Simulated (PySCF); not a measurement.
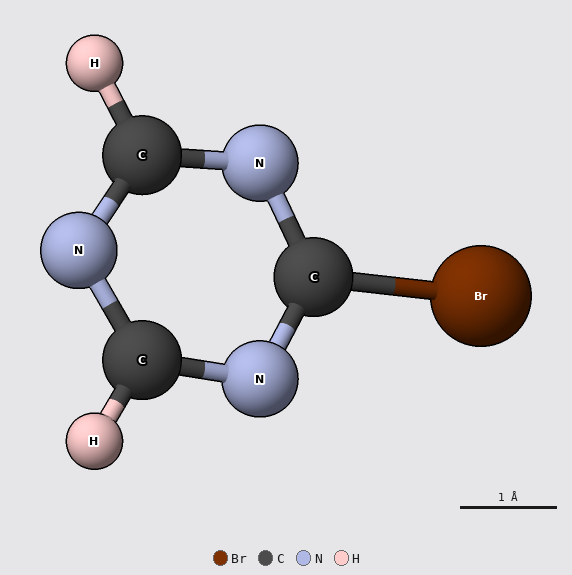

Fig. 1: The structure as given in the input (ball-and-stick view, seen at a tilt). Bond lengths as drawn: Br–C 1.87 Å, C–H 1.08 Å and C–N 1.32 Å.

C$_{3}$H$_{2}$BrN$_{3}$ (charge +2): NMR shielding calculation

- system: C$_{3}$H$_{2}$BrN$_{3}$, charge +2
- method: GIAO PBE0/pcSseg-1 NMR shielding, non-relativistic, gas phase (PySCF 2.14.0)

The run did not end well. The geometry comes from this level: GFN2-xTB.

### Input file
```
{"job": {"kind": "nmr", "xc": "PBE0", "basis": "pcSseg-1", "pop": false, "scf": {"conv": 1e-15, "max_cycle": 55}}, "charge": 2, "multiplicity": 1}
Br     3.061343    -0.144143     0.013113
C      1.189440    -0.055593     0.001835
N      0.534702    -1.199057    -0.029594
C     -0.780964    -1.078013    -0.032953
N     -1.437153     0.068751    -0.008052
C     -0.675704     1.148433     0.020850
N      0.645523     1.144725     0.026389
H     -1.358726    -1.992479    -0.058342
H     -1.164900     2.113370     0.041574
```

The first line tells a small driver script what to run in PySCF; the rest is the geometry in Å.

Machine: 1 CPU thread, shared host.

Command:
```bash
OMP_NUM_THREADS=1 python <driver script> task.json out
```

### Output
```
final grid: 90424 points
cycle   1  E = -2851.7368818202  dE =  1.490e+00  |g| = 1.082e+00  |ddm| = 3.144e+00
cycle   2  E = -2850.1033963017  dE =  1.633e+00  |g| = 2.423e+00  |ddm| = 2.723e+00
cycle   3  E = -2851.2018948159  dE = -1.098e+00  |g| = 1.541e+00  |ddm| = 2.838e+00
cycle   4  E = -2851.6738644674  dE = -4.720e-01  |g| = 9.698e-01  |ddm| = 2.213e+00
cycle   5  E = -2851.9011060875  dE = -2.272e-01  |g| = 5.163e-01  |ddm| = 1.077e+00
cycle   6  E = -2851.9176590470  dE = -1.655e-02  |g| = 3.842e-01  |ddm| = 7.779e-01
cycle   7  E = -2851.4259783009  dE =  4.917e-01  |g| = 1.261e+00  |ddm| = 2.045e+00
cycle   8  E = -2851.4403598205  dE = -1.438e-02  |g| = 1.249e+00  |ddm| = 9.274e-02
cycle   9  E = -2851.4473775707  dE = -7.018e-03  |g| = 1.244e+00  |ddm| = 6.370e-02
cycle  10  E = -2851.9568020191  dE = -5.094e-01  |g| = 2.818e-01  |ddm| = 1.728e+00
cycle  11  E = -2851.9689065364  dE = -1.210e-02  |g| = 1.174e-01  |ddm| = 5.609e-01
cycle  12  E = -2851.9637935728  dE =  5.113e-03  |g| = 2.206e-01  |ddm| = 6.262e-01
cycle  13  E = -2851.9701499217  dE = -6.356e-03  |g| = 1.594e-01  |ddm| = 6.854e-02
cycle  14  E = -2851.9692575510  dE =  8.924e-04  |g| = 1.625e-01  |ddm| = 1.026e-01
cycle  15  E = -2851.9751758645  dE = -5.918e-03  |g| = 7.899e-02  |ddm| = 9.574e-02
cycle  16  E = -2851.9766066937  dE = -1.431e-03  |g| = 2.137e-02  |ddm| = 5.264e-02
cycle  17  E = -2851.9766773809  dE = -7.069e-05  |g| = 1.414e-02  |ddm| = 2.032e-02
cycle  18  E = -2851.9767300721  dE = -5.269e-05  |g| = 1.257e-03  |ddm| = 1.312e-02
cycle  19  E = -2851.9767296424  dE =  4.297e-07  |g| = 1.758e-03  |ddm| = 1.906e-03
cycle  20  E = -2851.9767304730  dE = -8.306e-07  |g| = 3.614e-04  |ddm| = 1.502e-03
cycle  21  E = -2851.9767305164  dE = -4.335e-08  |g| = 2.006e-04  |ddm| = 6.526e-04
cycle  22  E = -2851.9767305533  dE = -3.688e-08  |g| = 7.127e-05  |ddm| = 7.364e-04
cycle  23  E = -2851.9767305765  dE = -2.324e-08  |g| = 7.747e-05  |ddm| = 6.672e-04
cycle  24  E = -2851.9767305986  dE = -2.215e-08  |g| = 5.937e-05  |ddm| = 5.976e-04
cycle  25  E = -2851.9767305662  dE =  3.247e-08  |g| = 6.361e-05  |ddm| = 8.989e-04
cycle  26  E = -2851.9767304150  dE =  1.512e-07  |g| = 6.620e-05  |ddm| = 4.604e-03
cycle  27  E = -2851.9767300429  dE =  3.721e-07  |g| = 1.176e-04  |ddm| = 1.866e-02
cycle  28  E = -2851.9767300154  dE =  2.755e-08  |g| = 7.195e-05  |ddm| = 4.638e-03
cycle  29  E = -2851.9767300160  dE = -6.003e-10  |g| = 8.162e-05  |ddm| = 3.447e-04
cycle  30  E = -2851.9767300103  dE =  5.616e-09  |g| = 1.524e-05  |ddm| = 3.386e-03
cycle  31  E = -2851.9767300103  dE =  3.547e-11  |g| = 1.039e-05  |ddm| = 2.935e-04
cycle  32  E = -2851.9767300104  dE = -5.184e-11  |g| = 5.159e-06  |ddm| = 7.138e-05
cycle  33  E = -2851.9767300104  dE =  6.366e-12  |g| = 7.114e-06  |ddm| = 1.297e-04
cycle  34  E = -2851.9767300104  dE = -9.095e-13  |g| = 1.219e-06  |ddm| = 2.334e-04
cycle  35  E = -2851.9767300103  dE =  8.185e-12  |g| = 5.938e-07  |ddm| = 8.124e-06
cycle  36  E = -2851.9767300104  dE = -1.000e-11  |g| = 1.509e-07  |ddm| = 1.783e-05
cycle  37  E = -2851.9767300104  dE =  9.095e-13  |g| = 1.124e-07  |ddm| = 1.724e-05
cycle  38  E = -2851.9767300103  dE =  1.000e-11  |g| = 4.853e-08  |ddm| = 9.094e-06
cycle  39  E = -2851.9767300103  dE =  2.092e-11  |g| = 4.530e-08  |ddm| = 1.354e-06
cycle  40  E = -2851.9767300103  dE = -1.000e-11  |g| = 4.199e-08  |ddm| = 3.996e-07
cycle  41  E = -2851.9767300103  dE = -3.638e-12  |g| = 4.995e-08  |ddm| = 9.732e-07
cycle  42  E = -2851.9767300103  dE = -3.638e-12  |g| = 7.716e-08  |ddm| = 6.387e-07
cycle  43  E = -2851.9767300103  dE = -9.095e-13  |g| = 5.100e-08  |ddm| = 2.108e-07
cycle  44  E = -2851.9767300103  dE = -3.638e-12  |g| = 1.151e-07  |ddm| = 2.820e-07
cycle  45  E = -2851.9767300103  dE =  1.182e-11  |g| = 7.088e-08  |ddm| = 3.389e-07
cycle  46  E = -2851.9767300103  dE = -4.547e-12  |g| = 5.188e-08  |ddm| = 5.021e-07
cycle  47  E = -2851.9767300104  dE = -2.456e-11  |g| = 4.005e-08  |ddm| = 2.271e-07
cycle  48  E = -2851.9767300103  dE =  2.819e-11  |g| = 4.047e-08  |ddm| = 6.041e-08
cycle  49  E = -2851.9767300103  dE = -1.273e-11  |g| = 4.056e-08  |ddm| = 1.254e-07
cycle  50  E = -2851.9767300104  dE = -9.095e-12  |g| = 4.311e-08  |ddm| = 2.239e-08
cycle  51  E = -2851.9767300103  dE =  7.276e-12  |g| = 6.461e-08  |ddm| = 1.604e-07
cycle  52  E = -2851.9767300103  dE =  1.819e-12  |g| = 4.136e-08  |ddm| = 1.337e-07
cycle  53  E = -2851.9767300103  dE =  4.547e-12  |g| = 5.098e-08  |ddm| = 1.345e-07
cycle  54  E = -2851.9767300103  dE =  5.457e-12  |g| = 5.835e-08  |ddm| = 1.864e-07
cycle  55  E = -2851.9767300103  dE = -9.095e-12  |g| = 4.557e-08  |ddm| = 1.417e-07
SCF not converged, last energy = -2851.9767300103
```

### Outcome

- outcome: not converged
- total energy: −2851.976730 hartree
- HOMO: −20.27 eV
- LUMO: −19.38 eV
- wall time: 15 s
- peak memory: 0.67 GiB

Some settings of this run were drawn to be unusual or wrong. The run did not converge. At least one of its steps failed, so the values that rest on that step are not results. Spin–orbit coupling is left out, which matters for the heavy atoms.

Hardware used: one thread of AMD EPYC 9R45. The machine was shared with other jobs.
